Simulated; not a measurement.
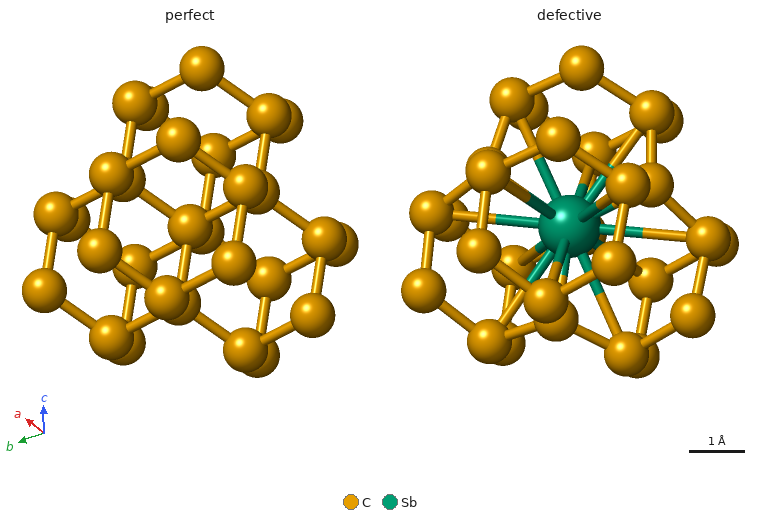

Left: perfect C. Right: the same region with one point defect, after relaxing the atoms in a supercell of 64 sites. Style: ball-and-stick. Shown: the atoms within 3.3 Å of one point, from a free direction.

The calculation used DFT, PBEsol, PAW, plane waves. Set-up: plane-wave cutoff 420 eV; k-point mesh 1 × 1 × 1; mesh shifted by (0.25, 0.25, 0.25); no spin polarisation. Fermi-Dirac smearing of 0.01 eV. A uniform background neutralises the charged cell. The axes drawn are those of the host's conventional cell.

**What kind of defect was made?**

A carbon atom is replaced by antimony.

The charge state of the cell is +1.

**What does the relaxation do around it?**

In the host the C atom has 4 C at 1.54 Å; the Sb atom ends with 4 C at 1.86 to 1.87 Å. Of the host's atoms, a carbon atom moves furthest from its site, by 0.34 Å.

Limits of the set-up: the periodic images lie only 7.1 Å apart, so the values are limited by the cell's size; the cell is charged, on a uniform background, and energies carry no finite-size correction.

Cost: the PBEsol relaxation behind this (64 atoms in its input) took 5.8 s of wall time on one NVIDIA GB300 GPU, with 8 threads of Arm Neoverse V2. The machine was shared with other jobs. The program was a development build.
